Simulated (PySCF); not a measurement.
```xyz
21

C     1.1954   -0.5362   -1.1018
N     0.6863    0.1187    0.0916
C     1.7834    0.6027    0.9116
C    -0.1779   -0.7707    0.8679
C    -1.4477   -1.1090    0.0903
C    -2.1032    0.1964   -0.4027
Al   -0.6332    1.5833   -0.5173
H     1.9382    0.1065   -1.5717
H     1.6483   -1.5059   -0.8709
H     0.3786   -0.6694   -1.8112
H     1.3794    1.1167    1.7827
H     2.3672    1.3209    0.3370
H     2.4355   -0.2130    1.2427
H     0.3671   -1.6774    1.1682
H    -0.4686   -0.2203    1.7679
H    -2.1116   -1.6804    0.7461
H    -1.2015   -1.7565   -0.7533
H    -2.7862    0.5467    0.3911
H    -2.7666   -0.0381   -1.2439
H     0.0469    2.0532   -1.8393
H    -0.5386    2.5489    0.7145
```

Geometry: GFN2-xTB.

Computed with PBE0/pcSseg-1, SCF density, gas phase, non-relativistic in PySCF 2.14.0.

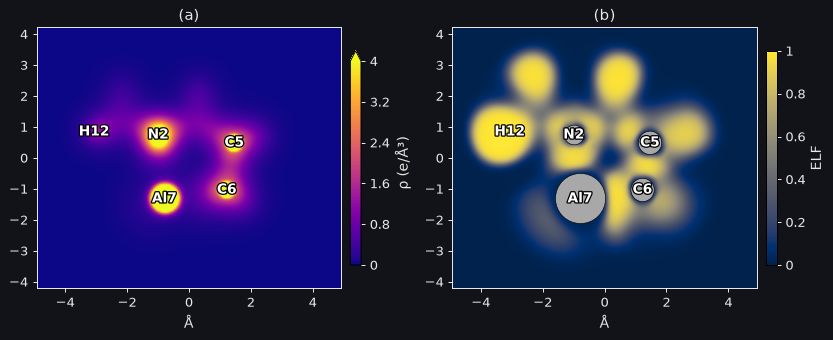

C₅H₁₄AlN (SMILES C[N+]1(C)CC[CH2][AlH2-]1). (a) electron density; (b) ELF on the plane of atoms C5, C6 and Al7. Grey discs cover the atomic cores in the ELF map.

> Describe what can be read from this map.

The section cuts through N, C, Al and H sites.
C–C (1.54 Å): ρ is about 1.6 e/Å³ halfway; the ELF peaks at about 0.95 between the atoms: a shared electron pair.
C–Al (2.02 Å): ρ at the midpoint is about 0.64 e/Å³; the ELF peaks at about 0.95 between the atoms, as expected for a polar covalent bond.
Al–N (2.06 Å): ρ at the midpoint is about 0.49 e/Å³; the ELF peaks at about 0.95 in the valence shell of N, 0.7 Å from its nucleus, and is about 0.75 at the midpoint.

The PBE0/pcSseg-1 NMR shielding run behind this (21 atoms in its input) took 1.9 min (wall time) on one thread (processor not recorded).
